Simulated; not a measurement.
# Layer-resolved density of states of ScCl₃ monolayer

The density of states of ScCl₃ monolayer, projected onto the atoms of each layer (PBE-D3(BJ), 12 × 12 k-points in the plane). Symbols along the top name the layers, the dashed line is the valence edge. The brightest or darkest 1 % of values share one colour.

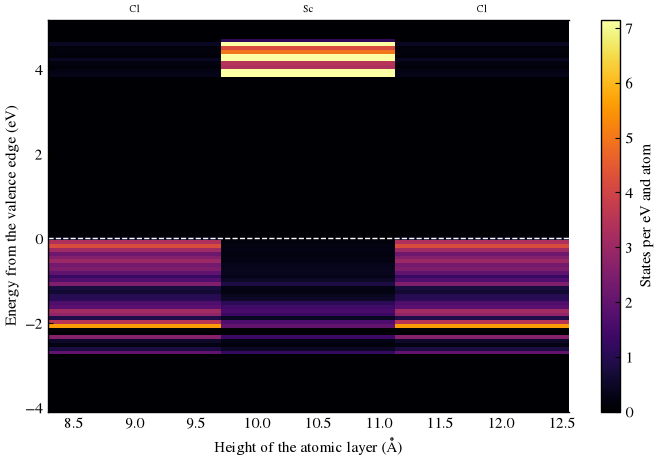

On this mesh of k-points the gap is 3.87 eV, and no layer has states in it. In the top 1 eV of the valence band the Cl layers at 9.0 and 11.8 Å have the most states per atom (2.37 per eV), in the lowest 1 eV of the conduction band the Sc layer at 10.4 Å (4.88). Only some of the empty bands were computed, so the map stops below the last of them and may lack states near its top. The sheet is a model: the run doesn't tell whether it can be made.

Run time: 26 s on 2 threads of Intel Xeon 6975P-C (Granite Rapids), shared host (SCF, bands and DOS, PBE-D3(BJ), ScCl3, 8 atoms, k-mesh 12×12×1, cutoff 420 eV).
